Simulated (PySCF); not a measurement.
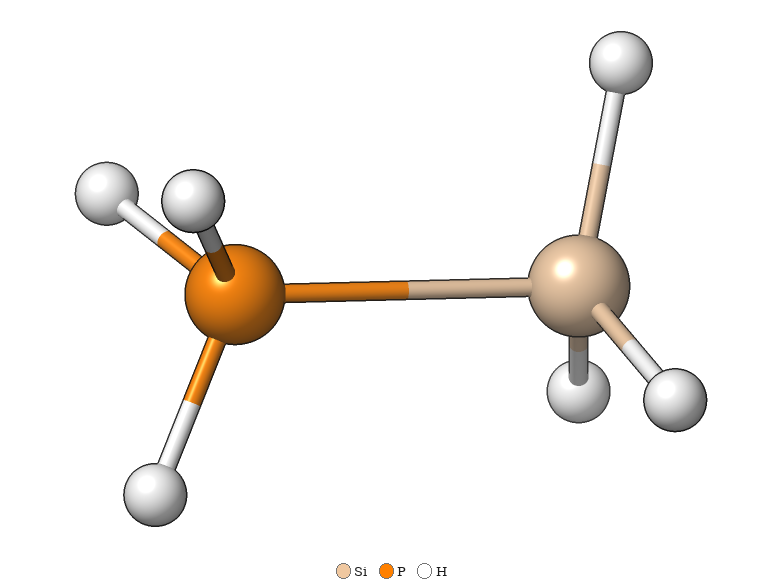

Charge +1, singlet. Computed geometry: PBE0-D3(BJ)/def2-SVP optimisation. No frequency run is at hand to confirm it as a minimum. Properties computed with PBE0-D3(BJ)/def2-SVP, gas phase (PySCF 2.14.0).

**Estimate the rotational constants.**

44.232, 5.042, 5.042 GHz.

Timing: the PBE0-D3(BJ)/def2-SVP geometry optimisation behind this (8 atoms in its input) took 4.8 s on one thread (processor not recorded).
